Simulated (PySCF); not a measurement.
# H2: geometry relaxation

H2, computed with RKS PBE0-D4/def2-TZVP, density fitting (PySCF 2.14.0).

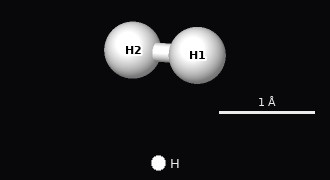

**Figure 1.** The starting structure (ball-and-stick view, seen at a tilt; atoms are numbered from 1 in the order of the input).

**Input file**
```python
import json, numpy as np
from pyscf import gto, scf, dft, mp, cc
EV, BOHR = 27.211386245988, 0.529177210903
mol = gto.M(atom="""
H -0.229023 -1.373122 -0.806495
H 0.445755 -1.541386 -0.489712
""", basis="def2-tzvp", charge=0, spin=0, max_memory=8670, verbose=0)
def mean_field(mol, dm=None):
    mf = dft.RKS(mol, xc="pbe0").density_fit()
    mf.conv_tol = 1e-9; mf.grids.level = 4
    mf.kernel(dm0=dm)
    if not mf.converged: mf = mf.newton().run(mf.mo_coeff, mf.mo_occ)
    assert mf.converged
    return mf
def d4(mol):
    from pyscf.dispersion.dftd4 import DFTD4Dispersion
    real = gto.M(atom=[(mol.atom_pure_symbol(i), mol.atom_coord(i)) for i in range(2)], unit='B', charge=mol.charge, spin=None, basis='def2-svp', verbose=0)
    r = DFTD4Dispersion(real, xc="pbe0", atm=True).get_dispersion(grad=True); return r["energy"], r["gradient"]
def energy_and_gradient(mol, dm=None):
    mf = mean_field(mol, dm); e, g = d4(mol)
    return mf, (mf.e_tot + e) * EV, (mf.nuc_grad_method().kernel()[:2] + g) * EV / BOHR
out = {}
# rational-function steps on a BFGS-updated Hessian; the first Hessian (eV/A^2) comes from GFN2-xTB
H = np.load("h0.npy"); x = mol.atom_coords(unit="A").ravel(); dm = old = None; trust = 0.2; steps = []
for it in range(90):
    mol.set_geom_(x.reshape(-1, 3), unit="A"); mf, e, g = energy_and_gradient(mol, dm); g = g.ravel(); dm = mf.make_rdm1()
    print(f"relax step {it + 1}: E = {e:.6f} eV, largest force component {abs(g).max():.4f} eV/A", flush=True); steps.append([e, x.reshape(-1, 3).tolist(), (-g).reshape(-1, 3).tolist()])
    if abs(g).max() < 0.008: out['converged'] = True; break
    if old is not None:
        s, z = x - old[0], g - old[1]
        if s @ z > 1e-8: H = H + np.outer(z, z) / (s @ z) - np.outer(H @ s, H @ s) / (s @ H @ s)
        trust = max(0.03, trust / 2) if e > old[2] + 1e-4 else min(0.35, trust * 1.3)
    w, V = np.linalg.eigh(H); w = np.maximum(abs(w), 0.08); f = V.T @ g; M = np.diag(np.append(w, 0.0)); M[-1, :-1] = M[:-1, -1] = f
    dx = V @ (-f / (w - np.linalg.eigvalsh(M)[0])); big = np.linalg.norm(dx.reshape(-1, 3), axis=1).max(); dx *= min(1, trust / big)
    old = (x, g, e); x = x + dx
out.update(energy=e, forces=steps[-1][2], positions=steps[-1][1], steps=steps)
out['s2'] = mf.spin_square()[0]; out['nelec'] = mol.nelec
print(f"Total energy {out['energy']:.6f} eV, <S^2> {out['s2']:.4f}")
json.dump(out, open("out.json", "w"), default=float)
```

Command:
```bash
OMP_NUM_THREADS=4 python run.py
```

**Output**
```
relax step 1: E = -31.785075 eV, largest force component 0.5462 eV/A
relax step 2: E = -31.790559 eV, largest force component 0.1172 eV/A
relax step 3: E = -31.790799 eV, largest force component 0.0068 eV/A
```

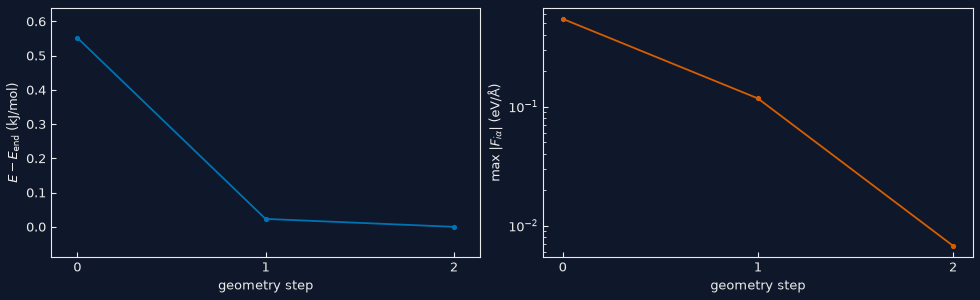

**Figure 2.** Progress of the relaxation, step by step (the first geometry is step 0 here and step 1 in the log). The energy falls by 0.55 kJ/mol in 2 geometry steps. The largest force component goes from 0.55 to 0.0068 eV/Å. The largest moves after the best rigid fit, 0.009 Å, are those of H1 and H2. Among the contacts that change: H1–H2 0.764 → 0.746 Å. (Atoms are counted from 1 in the order of the input.)

```
Total energy -31.790799 eV, <S^2> 0.0000
```

**Trajectory as extended XYZ (Å, eV, eV/Å), 3 frames, from step=1 to step=3**
```
2
Properties=species:S:1:pos:R:3:forces:R:3 step=1 energy=-31.78507
H    -0.2290   -1.3731   -0.8065    0.5462  -0.1362   0.2564
H     0.4458   -1.5414   -0.4897   -0.5462   0.1362  -0.2564
2
Properties=species:S:1:pos:R:3:forces:R:3 step=2 energy=-31.79056
H    -0.2194   -1.3755   -0.8020   -0.1172   0.0292  -0.0550
H     0.4361   -1.5390   -0.4942    0.1172  -0.0292   0.0550
2
Properties=species:S:1:pos:R:3:forces:R:3 step=3 energy=-31.79080
H    -0.2211   -1.3751   -0.8028    0.0068  -0.0017   0.0032
H     0.4378   -1.5394   -0.4934   -0.0068   0.0017  -0.0032
```

**Key numbers**

```csv
quantity,value
outcome,converged
total energy,−31.7908 eV
largest force (length of the vector) at the end,0.008 eV/Å
hardware,"4 threads of Arm Neoverse V2, 23 GiB of memory available, shared host"
wall time,0.8 s (CPU time 1.2 s)
peak memory,0.17 GiB
```
